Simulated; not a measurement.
## Ti2NF2 MXene monolayer in a perpendicular field

What dipole does a perpendicular field induce in the Ti2NF2 MXene monolayer? A positive field points along +c.

Method: plane-wave DFT, PBE-D3(BJ), built-in PAW (set soft_1); PAW set soft_1.

## 1. Set-up

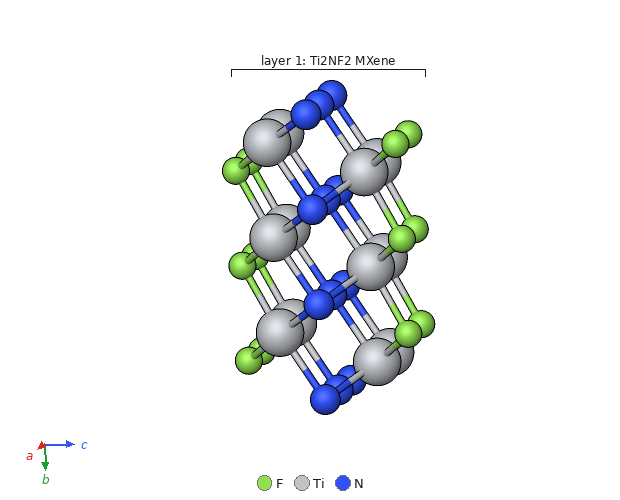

The cell as given, from the side, with the c axis across the page (fluorine green, titanium light grey, nitrogen blue). 2×3×1 cells are drawn. Some periodic images of atoms are drawn too.

The cell holds 5 atoms: 2 F, 2 Ti and 1 N. Cell: a = 3.029 Å, b = 3.029 Å, c = 39.772 Å, α = 90.0°, β = 90.0°, γ = 120.0°. Vacuum lies along c.

## 2. Relaxing the slab

The starting cell is a guess, so the in-plane lattice and the atoms are relaxed first, with the slab cut off from its images along the normal.

Input file input.yaml:

```yaml
crystal:
  lattice:
    - [3.02874, 0.0, 0.0]
    - [-1.51437, 2.6229657815, 0.0]
    - [0.0, 0.0, 39.7723862702]
  atoms:
    - { symbol: F, position: [0.3333333333, 0.6666666667, 0.445032387] }
    - { symbol: Ti, position: [0.6666666667, 0.3333333333, 0.4699525167], spin: 1.0 }
    - { symbol: "N", position: [0.0, 0.0, 0.5] }
    - { symbol: Ti, position: [0.3333333333, 0.6666666667, 0.5300474833], spin: 1.0 }
    - { symbol: F, position: [0.6666666667, 0.3333333333, 0.554967613] }
  periodic: [true, true, false]
magnetization:
  spin_polarized: true
kpoints:
  mp_grid: { grid: [12, 12, 1] }
hamiltonian:
  xc: pbe
  dispersion: d3bj
  pseudopotentials: { kind: paw, paw: { folder: soft_1 } }
scf:
  occupations: { method: fermi_dirac, width: 0.05 }
  convergence: { dr2_threshold: 1.0e-09 }
relax:
  f_tol: 0.004
  max_steps: 90
  cell: {}
output:
  write_potential: true
  write_density: true
  volumetric_format: npy
```

Launch:

```sh
$ dft run input.yaml --threads 2 --pin off --max-ram 3072MiB --backend cpu --events-out ev --progress --plain --runs-dir out
```

Numbers of over 12 decimals in the logs are rounded to 6 here.

The log of the run:

```text
Warning: relax.cell: scf.convergence.dr2_threshold = 1e-9 eV is looser than the 2.42053988211e-10 eV advised for a relaxation that steers and ends on the stress (1e-10 eV for each atom of the cell: 5, times the square of relax.cell.stress_2d_tol = 0.05 N/m over 14.4 Å (the atoms' height at the walk's start and 5 Å past either face), 3.479e-2 GPa, over a crystal's default 0.05). What an SCF threshold leaves in a stress goes as its square root, and in the free energy as the threshold itself, and one threshold admits the most on a small cell: [figures from the program's tests cut] Set scf.convergence.dr2_threshold to 2.42053988211e-10 eV or tighter. [rest of the remark cut]
Engine: dft, aarch64-unknown-linux-gnu
Pseudopotentials: kind: paw
Pseudopotential: F, paw, valence charge 7, recommended cutoff 420 eV (normal), soft_1/F.paw
Pseudopotential: Ti, paw, valence charge 12, recommended cutoff 420 eV (normal), soft_1/Ti.paw
Pseudopotential: N, paw, valence charge 5, recommended cutoff 420 eV (normal), soft_1/N.paw
Functional definition: PBE
  parameter kappa = 0.804
  parameter beta = 0.066725
  exchange = pbe_x(kappa = kappa, mu = beta*pi^2/3)
  correlation = pbe_c(beta = beta)
Crystal: 5 atoms, lattice volume = 315.963 Å³
Basis set: ecut = 420 eV, 6073 PW (Γ), exchange–correlation on 48×48×540 points (8 copies of the dense FFT grid, shifted against one another)
Bands: 28, of which v1, the nominal top of the filled ones, is band 22 counted from 1 (21 counted from 0)
Symmetry: 12 space group operations
Space group: P-3m1 (ITA 164), of the structure as read, at distance tolerance 6.8e-5 Å
Magnetic group: BNS 164.85 (UNI 1315), of the structure as read, at distance tolerance 6.8e-5 Å
k-points: 19 of 144
Non-local potential: F, projectors of the file, l = 0: 2, l = 1: 2, l = 2: 1
Non-local potential: Ti, projectors of the file, l = 0: 3, l = 1: 2, l = 2: 3, l = 3: 1
Non-local potential: N, projectors of the file, l = 0: 2, l = 1: 2, l = 2: 1
PAW form: soft (Blöchl's): semilocal exchange-correlation on the pseudo side does not see the compensation charge
PAW one-centre angular grid: F, 110 points (default); XC on 64 Gauss nodes
PAW one-centre angular grid: Ti, 590 points (default); XC on 64 Gauss nodes
PAW one-centre angular grid: N, 110 points (default); XC on 64 Gauss nodes
Initial density: superposition of atomic densities (neutral atoms: chi_scale 0, normalization atom)
Starting moments: Σ|m| = 2 μB on 2 of 5 sites
Initial wavefunctions: pseudopotential atomic-orbital guess
Functional: x = pbe(κ = 0.804, μ = 0.219515), c = pbe(β = 0.066725)
SCF iter   1: F=—  HF=-7011.911447 eV  |F-HF|=—  |Δ(HF+E_count)|=         —  Δρ=3.62e-2 (↑3.62e-2 ↓2.96e-2)  dr2=1.85e1  dr2_m=3.12e-1  M=0.911 μB ∫|m|=0.969 μB  β_m=0.30  ethr=3.10e-3  ⟨swp⟩=14.5  Hψ=7771  notcnv=0
Mixer restart at iter 1: flushing history
preconditioner: auto → LDOS  [metal: Δε(μ)=0.058 eV  Ē_g=11.054 eV  σ=0.050 eV  W_gap=0.27  n_scr=24 (ndim 8)  ℏωp=10.0 eV  f_vac=0.804  D(μ)=1.73/eV (n_scr^D=12)]
spin=Collinear: LDOS preconditioning applied to the charge; magnetization (m = ρ↑ − ρ↓) channel mixes plain (no charge-response kernel on spin).
SCF iter   2: F=—  HF=-7008.108318 eV  |F-HF|=—  |Δ(HF+E_count)|=    3.80e0  Δρ=2.03e-2 (↑2.03e-2 ↓1.42e-2)  dr2=5.28e0  dr2_m=1.83e-1  M=0.798 μB ∫|m|=0.865 μB  β_m=0.46  ethr=3.10e-3  ⟨swp⟩=3.3  Hψ=2463  notcnv=0  defer=20
SCF iter   3: F=—  HF=-7006.785983 eV  |F-HF|=—  |Δ(HF+E_count)|=    1.32e0  Δρ=6.11e-3 (↑6.11e-3 ↓5.18e-3)  dr2=9.22e-2  dr2_m=4.90e-2  M=0.572 μB ∫|m|=0.633 μB  β_m=0.58  ethr=3.10e-3  ⟨swp⟩=4.8  Hψ=2933  notcnv=0  defer=20
SCF iter   4: F=—  HF=-7006.969387 eV  |F-HF|=—  |Δ(HF+E_count)|=         —  Δρ=6.31e-3 (↑6.31e-3 ↓4.48e-3)  dr2=3.62e-2  dr2_m=7.97e-2  M=0.115 μB ∫|m|=0.169 μB  β_m=0.58  ethr=2.14e-4  ⟨swp⟩=4.6  Hψ=2698  notcnv=0  defer=8
SCF iter   5: F=—  HF=-7006.953437 eV  |F-HF|=—  |Δ(HF+E_count)|=   1.60e-2  Δρ=2.33e-3 (↑2.33e-3 ↓2.07e-3)  dr2=1.19e-3  dr2_m=1.35e-2  M=0.058 μB ∫|m|=0.088 μB  β_m=0.79  ethr=8.41e-5  ⟨swp⟩=3.4  Hψ=2165  notcnv=0  defer=6
SCF iter   6: F=—  HF=-7006.955873 eV  |F-HF|=—  |Δ(HF+E_count)|=   2.44e-3  Δρ=6.33e-4 (↑2.64e-4 ↓6.33e-4)  dr2=1.79e-3  dr2_m=2.80e-4  M=0.011 μB ∫|m|=0.019 μB  β_m=0.76  ethr=2.77e-6  ⟨swp⟩=3.6  Hψ=2692  notcnv=0  defer=5
SCF iter   7: F=—  HF=-7006.955550 eV  |F-HF|=—  |Δ(HF+E_count)|=   3.22e-4  Δρ=1.50e-4 (↑1.50e-4 ↓1.31e-4)  dr2=2.54e-5  dr2_m=4.65e-5  M=0.004 μB ∫|m|=0.008 μB  β_m=0.79  ethr=2.77e-6  ⟨swp⟩=3.2  Hψ=2408  notcnv=0
SCF iter   8: F=—  HF=-7006.955650 eV  |F-HF|=—  |Δ(HF+E_count)|=   9.95e-5  Δρ=3.86e-5 (↑3.86e-5 ↓3.57e-5)  dr2=8.75e-6  dr2_m=1.10e-6  M=0.000 μB ∫|m|=0.001 μB  β_m=0.81  ethr=5.90e-8  ⟨swp⟩=3.7  Hψ=2538  notcnv=0
SCF iter   9: F=—  HF=-7006.955658 eV  |F-HF|=—  |Δ(HF+E_count)|=   8.15e-6  Δρ=1.31e-5 (↑1.31e-5 ↓1.18e-5)  dr2=5.50e-7  dr2_m=2.63e-7  M=0.000 μB ∫|m|=0.001 μB  β_m=0.79  ethr=2.03e-8  ⟨swp⟩=2.9  Hψ=2216  notcnv=0
SCF iter  10: F=—  HF=-7006.955658 eV  |F-HF|=—  |Δ(HF+E_count)|=   3.41e-8  Δρ=3.32e-6 (↑2.72e-6 ↓3.32e-6)  dr2=9.36e-9  dr2_m=2.47e-8  M=0.000 μB ∫|m|=0.000 μB  β_m=0.89  ethr=1.28e-9  ⟨swp⟩=3.3  Hψ=2392  notcnv=0
SCF iter  11: F=—  HF=-7006.955658 eV  |F-HF|=—  |Δ(HF+E_count)|=   2.49e-7  Δρ=6.27e-7 (↑6.27e-7 ↓4.81e-7)  dr2=5.25e-10  dr2_m=6.51e-10  M=0.000 μB ∫|m|=0.000 μB  β_m=0.89  ethr=2.18e-11  ⟨swp⟩=4.1  Hψ=2594  notcnv=0
SCF iter  12: F=—  HF=-7006.955658 eV  |F-HF|=—  |Δ(HF+E_count)|=   2.20e-8  Δρ=8.69e-8 (↑7.92e-8 ↓8.69e-8)  dr2=1.27e-11  dr2_m=1.28e-11  M=-0.000 μB ∫|m|=0.000 μB  β_m=0.92  ethr=1.22e-12  ⟨swp⟩=3.7  Hψ=2560  notcnv=0
SCF iter  13: F=-7006.955658 eV  HF=-7006.955658 eV  |F-HF|=7.37e-11  |Δ(HF+E_count)|=  2.97e-10  Δρ=1.80e-8 (↑1.78e-8 ↓1.80e-8)  dr2=1.49e-12  dr2_m=3.70e-13  M=-0.000 μB ∫|m|=0.000 μB  ethr=1.00e-12  ⟨swp⟩=7.7  Hψ=6517  notcnv=0
WARN: the starting moments were not kept: the SCF closed with an absolute magnetisation of 8.7e-7 μB, where they sum to 2 μB in size (2 sites). That is at most 0.1 of that sum. Measured as dr2_m measures the in/out step, that magnetisation stands 1.3e-13 eV from none, at or under the dr2_threshold of 1.0e-9 eV: it is no larger than a step whose dr2_m would equal this threshold. The system may hold no moment; this SCF [...]
SCF 1 converged in 13 iterations: F = -7006.955658 eV  dr2 = 1.49e-12
  greatest PAW one-centre occupation: 0.999 electrons in one spin orbital (limit 2), on the Ti atom at site 3 (counted from 0), in its partial waves of l = 0
[...]
relax step   4: F+E_penalty+E_count = -7008.03497510 eV  Δ(F+E_penalty+E_count) = -1.975e-3 eV  max|allowed force component| = 6.220e-2 eV/Å  Δτ_max = 0.0095 Å  P = +0.271 N/m  Ω = 313.824 Å³  energy of the carried Pulay correction = +8.590e-4 eV  fix = [c, alpha, beta]  reactions: c +0.000 N/m  (9 SCF iters, accepted)
[...]
relax step   5: F+E_penalty+E_count = -7008.03506123 eV  Δ(F+E_penalty+E_count) = -8.613e-5 eV  max|allowed force component| = 2.837e-2 eV/Å  Δτ_max = 0.0067 Å  P = +0.037 N/m  Ω = 315.075 Å³  energy of the carried Pulay correction = +3.558e-4 eV  fix = [c, alpha, beta]  reactions: c +0.000 N/m  (8 SCF iters, accepted)
[...]
relax step   6: F+E_penalty+E_count = -7008.03499905 eV  Δ(F+E_penalty+E_count) = +6.218e-5 eV  max|allowed force component| = 9.908e-3 eV/Å  Δτ_max = 0.0020 Å  P = +0.003 N/m  Ω = 315.340 Å³  energy of the carried Pulay correction = +2.496e-4 eV  fix = [c, alpha, beta]  reactions: c +0.000 N/m  (6 SCF iters, accepted)
[...]
relax step   7: F+E_penalty+E_count = -7008.03497873 eV  Δ(F+E_penalty+E_count) = +2.033e-5 eV  max|allowed force component| = 4.952e-4 eV/Å  Δτ_max = 0.0010 Å  P = +0.001 N/m  Ω = 315.411 Å³  energy of the carried Pulay correction = +2.211e-4 eV  fix = [c, alpha, beta]  reactions: c +0.000 N/m  (6 SCF iters, accepted)
Initial wavefunctions: pseudopotential atomic-orbital guess (no wavefunctions were taken with the density)
iter 1 solved again at ethr=5.92e-8 eV; its pass at ethr=3.10e-3 eV (dr2=2.55e-5 eV) is discarded
SCF iter   1: F=—  HF=-7008.034657 eV  |F-HF|=—  |Δ(HF+E_count)|=         —  Δρ=3.33e-6 (↑3.31e-6 ↓3.33e-6)  dr2=2.24e-8  dr2_m=4.03e-11  M=-0.000 μB ∫|m|=0.000 μB  β_m=0.65  ethr=5.92e-8  ⟨swp⟩=7.4  Hψ=12919  notcnv=0
preconditioner: auto → LDOS  [metal: Δε(μ)=0.054 eV  Ē_g=8.514 eV  σ=0.050 eV  W_gap=0.25  n_scr=20 (ndim 8)  ℏωp=10.0 eV  f_vac=0.817  D(μ)=2.35/eV (n_scr^D=14)]
spin=Collinear: LDOS preconditioning applied to the charge; magnetization (m = ρ↑ − ρ↓) channel mixes plain (no charge-response kernel on spin).
SCF iter   2: F=—  HF=-7008.034695 eV  |F-HF|=—  |Δ(HF+E_count)|=   3.77e-5  Δρ=1.44e-6 (↑1.37e-6 ↓1.44e-6)  dr2=1.47e-8  dr2_m=1.71e-11  M=-0.000 μB ∫|m|=0.000 μB  β_m=0.47  ethr=5.20e-11  ⟨swp⟩=5.0  Hψ=3463  notcnv=0
SCF iter   3: F=—  HF=-7008.034695 eV  |F-HF|=—  |Δ(HF+E_count)|=   4.58e-9  Δρ=7.84e-7 (↑7.35e-7 ↓7.84e-7)  dr2=3.27e-9  dr2_m=1.13e-11  M=-0.000 μB ∫|m|=0.000 μB  β_m=0.68  ethr=3.43e-11  ⟨swp⟩=2.3  Hψ=1571  notcnv=0
SCF iter   4: F=-7008.034695 eV  HF=-7008.034695 eV  |F-HF|=1.24e-8  |Δ(HF+E_count)|=   3.04e-8  Δρ=1.34e-7 (↑1.32e-7 ↓1.34e-7)  dr2=1.00e-10  dr2_m=8.39e-13  M=-0.000 μB ∫|m|=0.000 μB  ethr=2.33e-12  ⟨swp⟩=12.7  Hψ=8911  notcnv=0
the starting moments were not kept: the SCF closed with an absolute magnetisation of 3.5e-6 μB, where they sum to 2 μB in size (2 sites). That is at most 0.1 of that sum. Measured as dr2_m measures the in/out step, that magnetisation stands 3.0e-12 eV from none, at or under the dr2_threshold of 1.0e-9 eV: it is no larger than a step whose dr2_m would equal this threshold.
SCF 8 converged in 4 iterations: F = -7008.034695 eV  dr2 = 1.00e-10
relax step   8: F+E_penalty+E_count = -7008.03469502 eV  Δ(F+E_penalty+E_count) = +2.837e-4 eV  max|allowed force component| = 5.154e-4 eV/Å  Δτ_max = 0.0000 Å  P = +0.010 N/m  Ω = 315.411 Å³  fix = [c, alpha, beta]  reactions: c +0.000 N/m  stress off target by 1.00e-2 N/m on what of the cell is left free  SCF on the basis re-selected at this cell (its energy is not comparable with the rows above)  (4 SCF iters)
basis re-selected at this cell: Δ(F+E_penalty+E_count) = +2.837e-4 eV, ΔP = +0.009 N/m vs the last step (what re-selecting the basis moved, of the pressure what is left beyond the Pulay correction that the steps carried, after the strain that the cell walked since its last selection, with what the two solves' SCF thresholds leave and, on support functions, any second-order correction that the steps lacked; it is no m [...]
WARN: The input density's exchange-correlation potential varies sharply where the density is thin. Do not read a vacuum level from v_tot or v_xc, or from such a field of the output density. On a cell that repeats whose density bears no net charge and no dipole along the vacuum's axis use v_es (v_loc + v_h of the components); under efield.dipole_correction with no amplitude use v_es + v_field, which holds any external [...]
SCF converged after 4 iterations
Magnetization: -0.0000 μB (21.5000 up, 21.5000 down)
Absolute magnetization: 0.0000 μB (∫|ρ↑−ρ↓|, with the PAW one-centre terms)
Spin contamination: 0.0000 ħ² per cell (⟨S²⟩ above its minimum at these occupations)
Per-site moments (μB) at R_I (Å): [(-3.694851382047514e-8, 0.887467), (-1.04569621472817e-6, 0.846933), (2.1221805355175873e-7, 0.846933), (-1.0456962147083112e-6, 0.846933), (-3.694851382403554e-8, 0.887467)]
Free energy (F): -7008.034695 eV
Harris-Foulkes:  -7008.034695 eV  (|F-HF|=1.24e-8)
Internal energy: -7008.016280 eV  (E = F + TS)
E sigma→0 (E₀):  -7008.025487 eV
Entropy (-TS):   -0.018415 eV (-3.683 meV/atom)
Fermi energy:    -4.425407 eV
--- Per-component energies (eV) ---
  E_band       = -1091.998881
  E_kinetic    = 1090.421468
  E_local      = -173443.415136  (includes V_loc(G=0)·N_el)
  E_nonlocal   = 331.235942
  E_hartree    = 86004.587342
  E_xc         = -448.195398
  E_vxc        = -567.210079  (∫ρ·V_xc dr)
  E_paw        = -2621.874034  (= ΣΔE_a)
  E_vpaw       = -512.207931  (= ΣTr[D̂ρ^β])
  E_aug_tail   = 0.002119  (compensation charges beyond the density's cutoff)
  E_ewald      = 82080.336486
  E_disp       = -1.115068  (pairwise vdW)
  E_smearing   = -0.018415  (= −TS)
  E_closure    = -0.000000  (closes the sum)
  Σ components = -7008.034695   (vs F -7008.034695, Δ=0.00e0)
--- Forces (eV/Å), atoms counted from 1 ---
  atom   1  F      0.00000000     0.00000000    -0.00030327
  atom   2  Ti    -0.00000000    -0.00000000     0.00051536
  atom   3  N      0.00000000    -0.00000000     0.00000000
  atom   4  Ti    -0.00000000     0.00000000    -0.00051536
  atom   5  F     -0.00000000    -0.00000000     0.00030327
  max |Σ_I F_I| component: 3.24e-17 eV/Å
--- 2D stress c σ (N/m, compression-positive) ---
        0.010023      -0.000000       0.000000
       -0.000000       0.010023       0.000000
        0.000000       0.000000       0.000000
  P = ½ c Tr σ = 0.0100 N/m
--- Band table (eV; the first three rows and the last of 38) ---
  k-point 0 ↑: bands = [... 18 lower, -9.3405, -9.3405, -5.0749, -5.0749, -4.4404, -3.1321, -3.1321, -3.0705, ... 2 higher]
  k-point 1 ↑: bands = [... 18 lower, -9.5469, -9.4009, -5.2123, -4.9561, -4.4274, -3.2600, -3.1326, -3.0803, ... 2 higher]
  k-point 2 ↑: bands = [... 18 lower, -9.6710, -9.5364, -5.5821, -4.6313, -4.3245, -3.3239, -3.1180, -3.0597, ... 2 higher]
  k-point 18 ↓: bands = [... 18 lower, -10.6142, -9.9160, -4.5170, -4.3515, -4.3515, -2.7262, -2.7262, -2.7019, ... 2 higher]
  the weakly bound empty levels are not read free of the cell's end (no_gap_told)
--- Relaxed structure (7 steps of the walk, 7 accepted, 1 SCFs on fresh bases) ---
  F+E_penalty+E_count = -7008.03469502 eV   max|allowed force component| = 5.154e-4 eV/Å   (the final SCF, on the basis selected at the relaxed cell)
  cell:  # Å, volume = 315.4111 Å³
    - [3.026094, 0, 0]
    - [-1.513047, 2.620674, 0]
    - [0, 0, 39.7723862702]
  atoms:
    - { symbol: F, position: [0.333333, 0.666667, 0.441317] }
    - { symbol: Ti, position: [0.666667, 0.333333, 0.472884] }
    - { symbol: N, position: [0, 0, 0.5] }
    - { symbol: Ti, position: [0.333333, 0.666667, 0.527116] }
    - { symbol: F, position: [0.666667, 0.333333, 0.558683] }
```

The job ended after 1.9 min (2 threads of Arm Neoverse V1, shared host; peak memory 0.73 GiB).

The steps of the relaxation:

```
step  energy less that of the first step (eV)  largest force component (eV/Å)  volume (Å³)
   1                                   0.0000                          5.1935       315.96
   2                                  -0.9779                          1.1334       315.27
   3                                  -1.0773                          0.0598       311.23
   4                                  -1.0793                          0.0622       313.82
   5                                  -1.0794                          0.0284       315.08
   6                                  -1.0793                          0.0099       315.34
   7                                  -1.0793                          0.0005       315.41
  8*                                  -1.0790                          0.0005       315.41
```

Relaxation steps marked * repeat the geometry before them on a plane-wave basis chosen anew for their cell, so energy and pressure can jump there.

The run keeps the 12 symmetry operations that it works with, so distortions that break them were not tested.

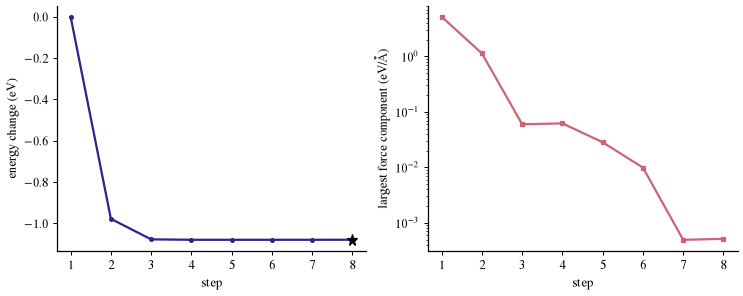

Energy and largest force along the relaxation. Stars mark steps on a basis chosen anew.

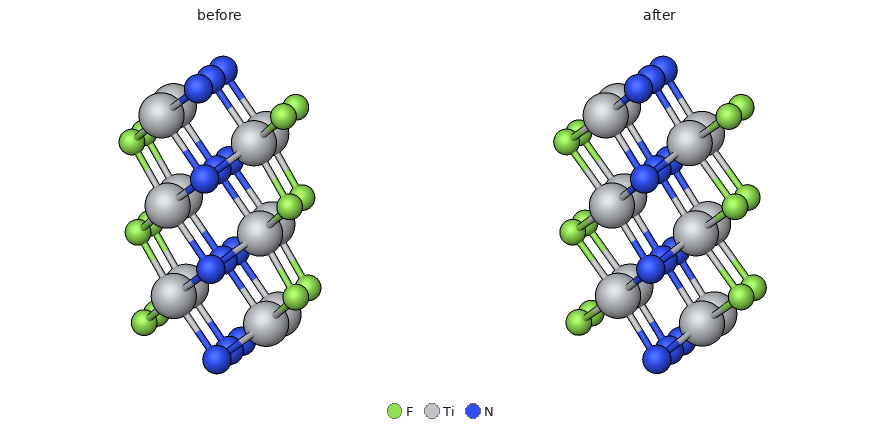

Before and after, at one scale.

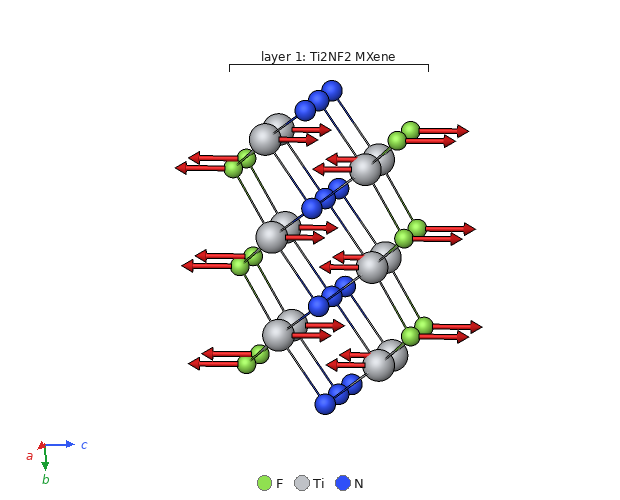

Displacements in the relaxation, exaggerated, measured against the changing cell; the longest in the cell stands for 0.15 Å. 2×3×1 cells are drawn. Some periodic images of atoms are drawn too.

```
cell as run  before  after  change
      a (Å)   3.029  3.026  -0.1 %
      b (Å)   3.029  3.026  -0.1 %
```

The atoms that moved most (Å, along periodic axes as changes of fractional coordinates times the final cell, across vacuum about the mean position):

```
atom     dx     dy      dz  length
  F5  0.000  0.000   0.148   0.148
  F1  0.000  0.000  -0.148   0.148
 Ti2  0.000  0.000   0.117   0.117
 Ti4  0.000  0.000  -0.117   0.117
```

The relaxed structure:

```xyz
5
Lattice="3.0261 0.0000 0.0000 -1.5130 2.6207 0.0000 0.0000 0.0000 39.7724" Properties=species:S:1:pos:R:3
F     0.0000    1.7471   17.5522
Ti    1.5130    0.8736   18.8077
N     0.0000    0.0000   19.8862
Ti    0.0000    1.7471   20.9647
F     1.5130    0.8736   22.2202
```

This step gave:

| Property | Result |
| --- | --- |
| energy at zero smearing | -7008.0255 eV |

The lattice constant a goes from 3.029 to 3.026 Å.

(Part 1 of 2 ends here.)

[Logs are printed without paths, hosts, clocks, repeated set-up lines and the standing remarks that a program may print on its own settings, such as how far it seeks lower states.]

[Hosts, paths, dates, database ids (printed as entryN), source tags and the programs' standing remarks are cut or masked in the printed files.]

[Maps of the electrostatic potential energy from the program leave out the sawtooth potential of an applied field or a dipole correction, so their vacuum need not be flat; planar profiles and work functions include it.]
